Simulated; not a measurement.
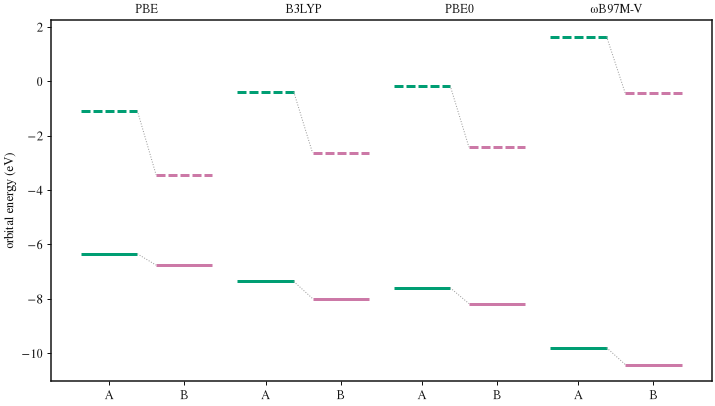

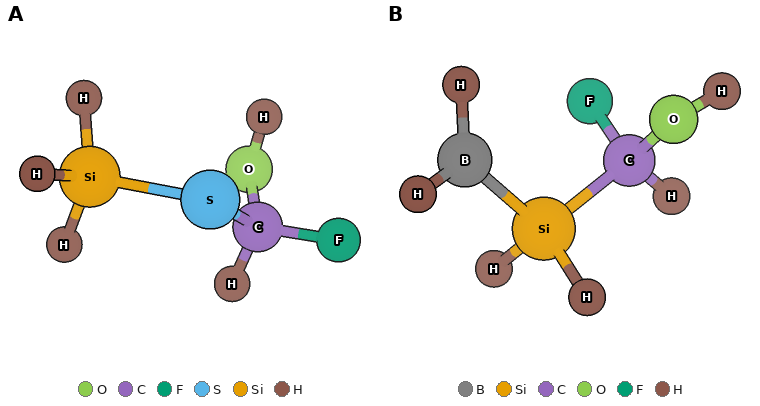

One change: A, CH₅FOSSi (SMILES O[C@@H](F)S[SiH3]), becomes B, CH₆BFOSi (SMILES B[SiH2][C@H](O)F). SiH₃S (bound through S) on C is replaced by BSiH₄ (bound through Si). HOMO (solid) and LUMO (dashed) computed in def2-TZVPP at PBE0-D4/def2-TZVP geometries, both minima by their frequencies, gas phase. Empty levels above zero depend strongly on the basis.

Q: What does the change do to HOMO and LUMO?

A: PBE: the HOMO falls by 0.42 eV, the LUMO falls by 2.36 eV, and the separation goes from 5.26 to 3.32 eV. B3LYP: the HOMO falls by 0.63 eV, the LUMO falls by 2.24 eV, and the separation goes from 6.97 to 5.36 eV. PBE0: the HOMO falls by 0.58 eV, the LUMO falls by 2.26 eV, and the separation goes from 7.43 to 5.76 eV. ωB97M-V: the HOMO falls by 0.62 eV, the LUMO falls by 2.10 eV, and the separation goes from 11.44 to 9.97 eV.

Q: Do the functionals agree on the effect?

A: They agree on the direction for both levels; the HOMO shift lies between −0.63 and −0.42 eV and the LUMO shift between −2.36 and −2.10 eV, while the separations themselves differ by up to 6.7 eV between functionals.

Caveats: one conformer of each flexible molecule.
